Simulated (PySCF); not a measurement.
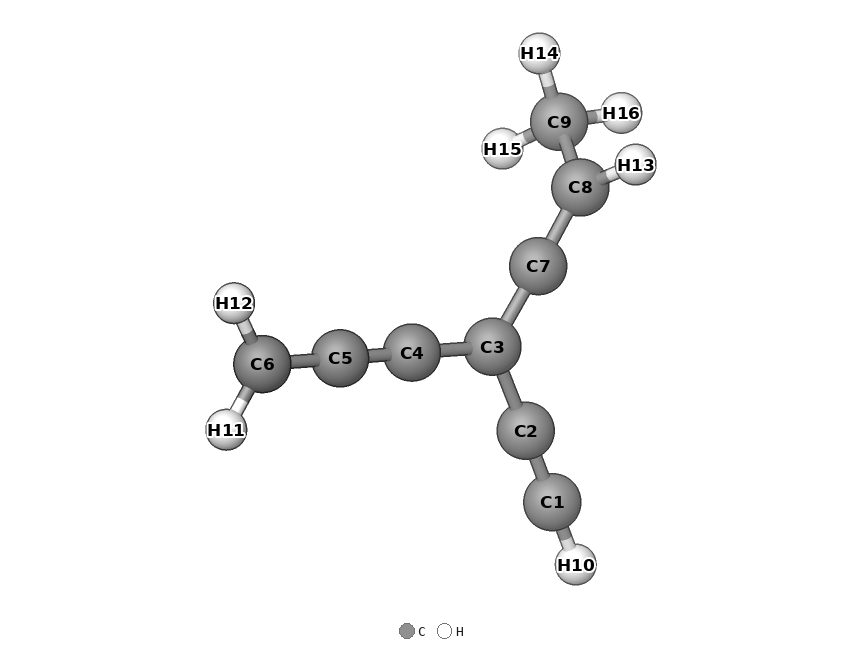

The species is neutral and a spin doublet. The geometry was computed by an optimisation with GFN2-xTB. No frequency run is at hand to confirm it as a minimum. Computed with UKS B3LYP, pcH-1 on C H, non-relativistic (PySCF 2.14.0). Fermi-contact and spin-dipolar terms alone, no spin-orbit part.

> Which nucleus has the largest dipolar (anisotropic) hyperfine coupling?

13C at C6: principal values −50.0, −49.0, 99.0 MHz.

List the isotropic and dipolar parts for the nuclei with the largest dipolar parts, one of each equivalent set.

```json
{"atom": "C6", "isotope": "13C", "a_iso (MHz)": "52.6", "dipolar part (MHz)": "−50.0, −49.0, 99.0"}
{"atom": "C4", "isotope": "13C", "a_iso (MHz)": "48.6", "dipolar part (MHz)": "−42.1, −30.3, 72.4"}
{"atom": "C7", "isotope": "13C", "a_iso (MHz)": "34.9", "dipolar part (MHz)": "−31.8, −23.5, 55.3"}
{"atom": "H11", "isotope": "1H", "a_iso (MHz)": "−44.5", "dipolar part (MHz)": "−23.2, −0.6, 23.8"}
{"atom": "H12", "isotope": "1H", "a_iso (MHz)": "−44.5", "dipolar part (MHz)": "−23.0, −0.6, 23.6"}
{"atom": "C5", "isotope": "13C", "a_iso (MHz)": "−58.2", "dipolar part (MHz)": "−21.3, −0.6, 21.8"}
{"atom": "C3", "isotope": "13C", "a_iso (MHz)": "−37.3", "dipolar part (MHz)": "−20.2, 8.6, 11.6"}
{"atom": "C1", "isotope": "13C", "a_iso (MHz)": "−4.2", "dipolar part (MHz)": "−7.6, 2.6, 5.1"}
```

Time and hardware: the PySCF run behind this (16 atoms in its input) took 98 s of wall time on one thread of Arm Neoverse V2, with a peak memory of 0.98 GiB. The host was shared, so the time is rough.
